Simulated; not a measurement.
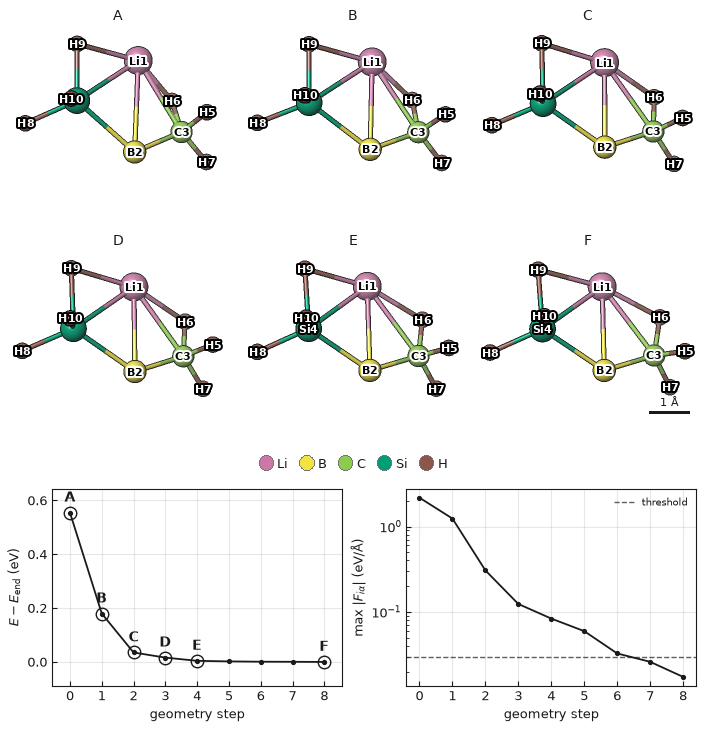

Frames of a relaxation of CH6BLiSi, marked on the history of the run. The picture is a ball-and-stick view, seen at a tilt.



Computed with RKS PBE-D4/def2-SVP. (force threshold 0.03 eV/Å; at most 250 steps)

What happens along the run?

Answer. The energy falls by 0.555 eV in 8 geometry steps. Largest force component: 2.2 eV/Å at the start, 0.017 eV/Å at the end. H6 moves most after the best rigid fit: 0.51 Å. By element the largest moves are H 0.51 Å, B 0.17 Å, Li 0.16 Å, Si 0.14 Å, C 0.08 Å. Near-neighbour distances that change, for instance: Li1–H6 1.466 → 1.752 Å, Li1–B2 2.519 → 2.308 Å, Si4–H9 1.505 → 1.641 Å, C3–H6 1.097 → 1.180 Å. Bond angles that change, for instance: Li1–C3–H5 87.2° → 111.7°, H6–Li1–H9 148.5° → 165.8°, Li1–H6–C3 110.2° → 94.1°. From step 0 to 1: H6 moves most (0.15 Å), energy −0.375 eV. From step 1 to 2: H6 moves most (0.19 Å), energy −0.145 eV. From step 2 to 3: H6 moves most (0.04 Å), energy −0.019 eV. From step 3 to 4: H6 moves most (0.10 Å), energy −0.012 eV. From step 4 to 8: H6 moves most (0.12 Å), energy −0.004 eV.

Run time: the run behind this (10 atoms in its input) needed 16 s on 2 threads of Arm Neoverse V2. Launch command: `dft run in.yaml --threads 2 --pin off --events-out ev --progress --plain --max-ram 4352MiB`. The host was shared, and the program was a development build.
